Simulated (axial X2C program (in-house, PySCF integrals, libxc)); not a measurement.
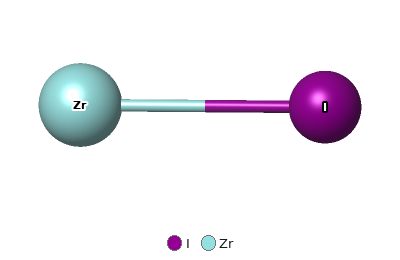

The molecule at the reference distance of 2.592 Å.

## Relativistic diatomic calculation, with input and output: IZr⁺

- system: IZr⁺, single determinant with Ω = 1.
- method: B3LYP, two-component X2C with atomic mean-field Coulomb and Gaunt terms, I dyall-cv3z, Zr dyall-cv3z (cores contracted) (axial X2C program (in-house, PySCF integrals, libxc))

### The input
```
{"zs": [53, 40], "q": 1, "bas": ["dyall-cv3z", "dyall-cv3z"], "levels": ["PBE0", "HF", "B3LYP"], "cc": true, "r0": 2.87, "thr": -1.0, "nmax": 90, "npts": 10, "nst": 2, "ntry": 6}
```

The line is the task of a batch: nuclear charges, charge, bases, the levels to run, a first guess of the distance and further settings. This report covers B3LYP with spin-orbit coupling. The log is that of the reference distance 2.592 Å.

The run was one of a batch that the task file lists, launched with:
```bash
python <driver script> task.json out
```

### Log
```
two-component X2C + atomic mean field  B3LYP
basis functions 285  fitting functions 1364  grid points 5799
iter        total energy     max residual
   1     -10709.617540472     7.28e-02
   2     -10709.619714250     2.26e-03
   3     -10709.619637711     1.94e-03
   4     -10709.619745892     1.51e-03
   5     -10709.619802136     6.52e-04
   6     -10709.619809092     6.75e-05
   7     -10709.619809982     6.37e-05
   8     -10709.619810340     1.31e-05
   9     -10709.619810379     6.74e-06
  10     -10709.619810385     3.87e-06
  11     -10709.619810387     1.82e-06
  12     -10709.619810388     2.60e-07
converged
one-electron -15555.24727965  Coulomb 4716.93500844  exact exchange -58.60510689  xc functional -239.59195225  nuclear repulsion 432.81469412  atomic mean-field constant -5.92517416
```

### The points of the curve

| R (Å) | E (hartree) | dipole (D; origin at the first atom, positive when the second is positive) | highest filled (eV) | lowest empty (eV) |
| --- | --- | --- | --- | --- |
| 2.437 | −10709.611042 | 11.65 | −10.61 | −8.39 |
| 2.514 | −10709.617484 | 12.25 | −10.68 | −8.48 |
| 2.592 | −10709.619810 | 12.85 | −10.74 | −8.57 |
| 2.683 | −10709.618664 | 13.56 | −10.82 | −8.67 |
| 2.773 | −10709.614554 | 14.26 | −10.91 | −8.77 |

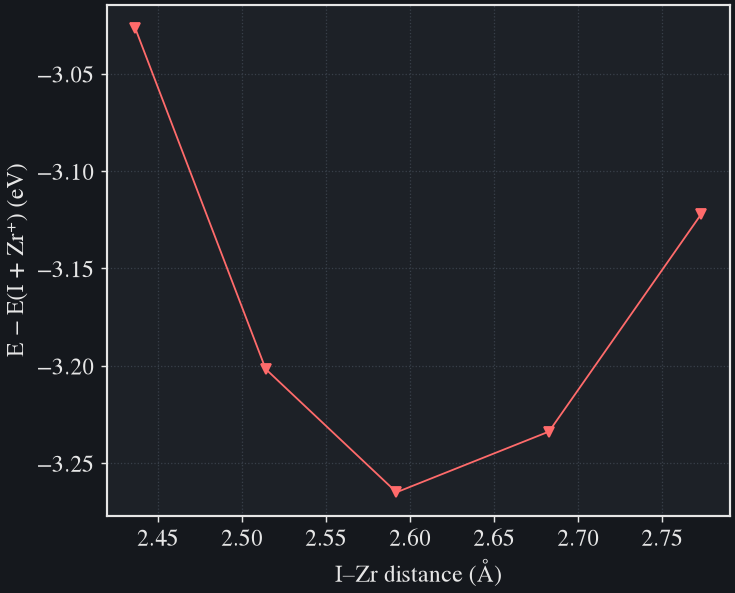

Energy at 5 bond lengths, for one set of occupations held fixed; the line joins the points. A polynomial of degree 3 through 5 points gives rₑ = 2.608 Å, ωₑ = 259.4 cm⁻¹ and Bₑ = 0.04709 cm⁻¹. The minimum lies 3.27 eV below I + Zr⁺, each computed as one determinant at the same level.

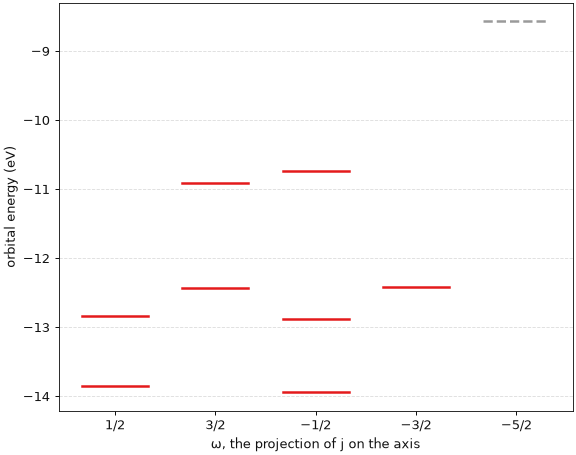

Orbital energies near the frontier at 2.59 Å, filled (solid) and empty (dashed). The highest filled spinor (−1/2; 47 % Zr d, 46 % Zr s) lies at −10.74 eV, the lowest empty one (−5/2; 100 % Zr d) at −8.57 eV.

### Summary

- outcome: converged
- bond length rₑ: 2.608 Å
- ωₑ: 259.4 cm⁻¹
- energy at the minimum: −10709.61987 hartree
- depth below the fragments: 3.27 eV
- hardware: 1 thread of Arm Neoverse V2, 24 GiB of memory available, shared host
- wall time: 10 s

### Remarks

Caveats: 5 of the 10 points asked for were kept.
